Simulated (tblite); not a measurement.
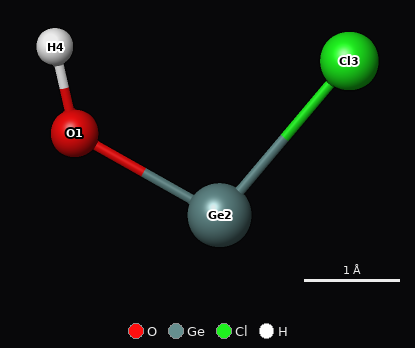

**Figure 1.** The starting structure (ball-and-stick view, seen at a tilt; atoms are numbered from 1 in the order of the input). Sticks mark near contacts.

GeHClO: nudged elastic band

GeHClO, SMILES [OH][Ge][Cl], computed with GFN2-xTB, R-SCC (tblite 0.8.0).

The geometry comes from this level: GFN2-xTB.

**Input file (job.py)**
```python
# GFN2-xTB nudged elastic band with ASE
import json
import numpy as np
from ase.io import read
from tblite.ase import TBLite
from ase.units import kJ, mol as mol_
from ase.units import Debye
from ase.optimize import BFGS
from ase.mep import NEB
from ase.optimize import FIRE

mol = read("molecule.sdf")
start = mol.get_positions()

mol.calc = TBLite(method="GFN2-xTB", charge=0, accuracy=0.1, verbosity=0)
BFGS(mol, logfile=None).run(fmax=0.01, steps=300)
end = mol.copy()
ids, moving = [2, 1, 0, 3], [3]
end.rotate_dihedral(*ids, 180, indices=moving)
end.calc = TBLite(method="GFN2-xTB", accuracy=0.1, verbosity=0)
BFGS(end, logfile=None).run(fmax=0.01, steps=300)
print(f"dihedral: start {mol.get_dihedral(*ids):.1f}, end {end.get_dihedral(*ids):.1f} degrees")
images = [mol]
span = (end.get_dihedral(*ids) - mol.get_dihedral(*ids)) % 360
for n in range(1, 10):
    im = mol.copy()
    im.rotate_dihedral(*ids, span * n / 10, indices=moving)
    im.calc = TBLite(method="GFN2-xTB", multiplicity=1, accuracy=0.1, verbosity=0)
    images.append(im)
images.append(end)
neb = NEB(images, k=0.05, climb=False, method="improvedtangent", remove_rotation_and_translation=True)
opt = FIRE(neb, logfile="-")
done = opt.run(fmax=0.03, steps=200)
e = np.array([im.get_potential_energy() for im in images])
print("converged:", done)
print("image  dihedral   E - E(start)/(kJ/mol)")
for n, im in enumerate(images):
    print(f"{n:4d} {im.get_dihedral(*ids):9.1f} {(e[n] - e[0]) / (kJ / mol_):14.5f}")
print(f"barrier forward {(e.max() - e[0]) / (kJ / mol_):.5f}, backward {(e.max() - e[-1]) / (kJ / mol_):.5f} kJ/mol")
json.dump(dict(energy=mol.get_potential_energy(), forces=mol.get_forces().tolist(), dipole=mol.get_dipole_moment().tolist(), charges=mol.get_charges().tolist(),
               symbols=mol.get_chemical_symbols(), start=start.tolist(), final=mol.positions.tolist(), success=bool(done), scan_energies=e.tolist(), frames=[im.positions.tolist() for im in images]), open("results.json", "w"))
```

**File molecule.sdf**
```

     RDKit          3D

  4  3  0  0  0  0  0  0  0  0999 V2000
   -0.8007    0.5850   -0.4413 O   0  0  0  0  0  0  0  0  0  0  0  0
   -0.5913   -0.6277    0.8055 Ge  0  0  0  0  0  3  0  0  0  0  0  0
    1.5648   -0.9596    0.6653 Cl  0  0  0  0  0  0  0  0  0  0  0  0
   -0.1728    1.0023   -1.0295 H   0  0  0  0  0  0  0  0  0  0  0  0
  2  1  2  0
  3  2  1  0
  4  1  1  0
M  CHG  2   1   1   2  -1
M  END
$$$$
```

Command:
```bash
python job.py
```

**Log**
```
dihedral: start 359.9, end 180.0 degrees
      Step     Time          Energy          fmax
FIRE:    0 18:13:08     -303.901370        0.512164
FIRE:    1 18:13:08     -303.904676        0.376364
FIRE:    2 18:13:08     -303.906420        0.421147
FIRE:    3 18:13:08     -303.909122        0.318696
FIRE:    4 18:13:08     -303.910679        0.282456
FIRE:    5 18:13:08     -303.911647        0.385409
FIRE:    6 18:13:08     -303.914780        0.272057
FIRE:    7 18:13:08     -303.917438        0.331054
FIRE:    8 18:13:09     -303.921267        0.177439
FIRE:    9 18:13:09     -303.923225        0.375297
FIRE:   10 18:13:09     -303.926899        0.253241
FIRE:   11 18:13:09     -303.930568        0.359754
FIRE:   12 18:13:09     -303.933251        0.513036
FIRE:   13 18:13:09     -303.935239        0.235843
FIRE:   14 18:13:09     -303.935398        0.263770
FIRE:   15 18:13:09     -303.935604        0.228424
FIRE:   16 18:13:09     -303.935907        0.169160
FIRE:   17 18:13:09     -303.936165        0.106445
FIRE:   18 18:13:10     -303.936307        0.127117
FIRE:   19 18:13:10     -303.936394        0.180679
FIRE:   20 18:13:10     -303.936542        0.207416
FIRE:   21 18:13:10     -303.936813        0.199520
FIRE:   22 18:13:10     -303.937215        0.154314
FIRE:   23 18:13:10     -303.937644        0.091723
FIRE:   24 18:13:10     -303.938018        0.136493
FIRE:   25 18:13:10     -303.938477        0.166600
FIRE:   26 18:13:10     -303.939192        0.131522
FIRE:   27 18:13:10     -303.940001        0.101433
FIRE:   28 18:13:10     -303.940827        0.156465
FIRE:   29 18:13:11     -303.941954        0.115831
FIRE:   30 18:13:11     -303.943142        0.113467
FIRE:   31 18:13:11     -303.944553        0.106098
FIRE:   32 18:13:11     -303.946052        0.136719
FIRE:   33 18:13:11     -303.947847        0.083695
FIRE:   34 18:13:11     -303.949580        0.149658
FIRE:   35 18:13:11     -303.951271        0.166888
FIRE:   36 18:13:11     -303.952992        0.149592
FIRE:   37 18:13:11     -303.953672        0.290624
FIRE:   38 18:13:11     -303.954484        0.059726
FIRE:   39 18:13:12     -303.954028        0.267458
FIRE:   40 18:13:12     -303.954246        0.210199
FIRE:   41 18:13:12     -303.954499        0.111199
FIRE:   42 18:13:12     -303.954587        0.050036
FIRE:   43 18:13:12     -303.954493        0.116711
FIRE:   44 18:13:12     -303.954507        0.110444
FIRE:   45 18:13:12     -303.954533        0.098379
FIRE:   46 18:13:12     -303.954565        0.082728
FIRE:   47 18:13:12     -303.954598        0.064331
FIRE:   48 18:13:12     -303.954625        0.047941
FIRE:   49 18:13:12     -303.954642        0.047976
FIRE:   50 18:13:12     -303.954649        0.047997
FIRE:   51 18:13:13     -303.954650        0.057560
FIRE:   52 18:13:13     -303.954652        0.071464
FIRE:   53 18:13:13     -303.954662        0.077760
FIRE:   54 18:13:13     -303.954687        0.073223
FIRE:   55 18:13:13     -303.954727        0.057111
FIRE:   56 18:13:13     -303.954769        0.045029
FIRE:   57 18:13:13     -303.954801        0.043603
FIRE:   58 18:13:13     -303.954830        0.051490
FIRE:   59 18:13:13     -303.954879        0.051351
FIRE:   60 18:13:13     -303.954951        0.039096
FIRE:   61 18:13:13     -303.955013        0.039711
FIRE:   62 18:13:13     -303.955077        0.052265
FIRE:   63 18:13:14     -303.955172        0.032866
FIRE:   64 18:13:14     -303.955249        0.043269
FIRE:   65 18:13:14     -303.955349        0.030586
FIRE:   66 18:13:14     -303.955433        0.046197
FIRE:   67 18:13:14     -303.955538        0.021496
converged: True
image  dihedral   E - E(start)/(kJ/mol)
   0     359.9        0.00000
   1       0.6        0.47063
   2       1.2        1.94425
   3       2.6        4.36200
   4       8.3        7.60048
   5      88.0       10.96994
   6     167.1       12.73273
   7     173.0       11.67713
   8     175.1        9.64448
   9     176.3        8.11919
  10     180.0        7.56560
barrier forward 12.73273, backward 5.16713 kJ/mol
```

**The last band as extended XYZ (Å, eV, eV/Å)**
```
4
Properties=species:S:1:pos:R:3 image=0 energy=-304.08750
O    -0.8007    0.5851   -0.4414
Ge   -0.5913   -0.6277    0.8055
Cl    1.5648   -0.9596    0.6653
H    -0.1728    1.0022   -1.0294
4
Properties=species:S:1:pos:R:3 image=1 energy=-304.08263
O    -0.7802    0.5835   -0.4399
Ge   -0.5725   -0.6291    0.8002
Cl    1.5812   -1.0016    0.7074
H    -0.2286    1.0471   -1.0677
4
Properties=species:S:1:pos:R:3 image=2 energy=-304.06735
O    -0.7475    0.5804   -0.4417
Ge   -0.5508   -0.6290    0.7939
Cl    1.5978   -1.0497    0.7555
H    -0.2994    1.0983   -1.1077
4
Properties=species:S:1:pos:R:3 image=3 energy=-304.04230
O    -0.6988    0.5773   -0.4459
Ge   -0.5314   -0.6283    0.7867
Cl    1.6100   -1.0951    0.8021
H    -0.3797    1.1462   -1.1429
4
Properties=species:S:1:pos:R:3 image=4 energy=-304.00873
O    -0.6268    0.5750   -0.4515
Ge   -0.5201   -0.6284    0.7795
Cl    1.6128   -1.1294    0.8397
H    -0.4660    1.1828   -1.1678
4
Properties=species:S:1:pos:R:3 image=5 energy=-303.97381
O    -0.5358    0.5732   -0.4619
Ge   -0.5193   -0.6275    0.7735
Cl    1.6050   -1.1481    0.8632
H    -0.5499    1.2024   -1.1748
4
Properties=species:S:1:pos:R:3 image=6 energy=-303.95554
O    -0.4354    0.5750   -0.4798
Ge   -0.5244   -0.6240    0.7660
Cl    1.5896   -1.1563    0.8775
H    -0.6298    1.2052   -1.1637
4
Properties=species:S:1:pos:R:3 image=7 energy=-303.96648
O    -0.3411    0.5813   -0.5049
Ge   -0.5292   -0.6156    0.7543
Cl    1.5700   -1.1593    0.8872
H    -0.6997    1.1936   -1.1366
4
Properties=species:S:1:pos:R:3 image=8 energy=-303.98755
O    -0.2718    0.5905   -0.5303
Ge   -0.5297   -0.6040    0.7394
Cl    1.5536   -1.1629    0.8965
H    -0.7521    1.1763   -1.1057
4
Properties=species:S:1:pos:R:3 image=9 energy=-304.00335
O    -0.2193    0.6022   -0.5557
Ge   -0.5261   -0.5895    0.7212
Cl    1.5404   -1.1694    0.9081
H    -0.7950    1.1568   -1.0735
4
Properties=species:S:1:pos:R:3 image=10 energy=-304.00909
O    -0.1860    0.6046   -0.5943
Ge   -0.5162   -0.5738    0.7009
Cl    1.5338   -1.1805    0.9293
H    -0.8316    1.1498   -1.0359
```

**Results in brief**

```tsv
quantity	value
outcome	converged
hardware	1 thread of AMD EPYC (Zen 3), 189 GiB of memory available, shared host
wall time	8.1 s
peak memory	0.094 GiB
```
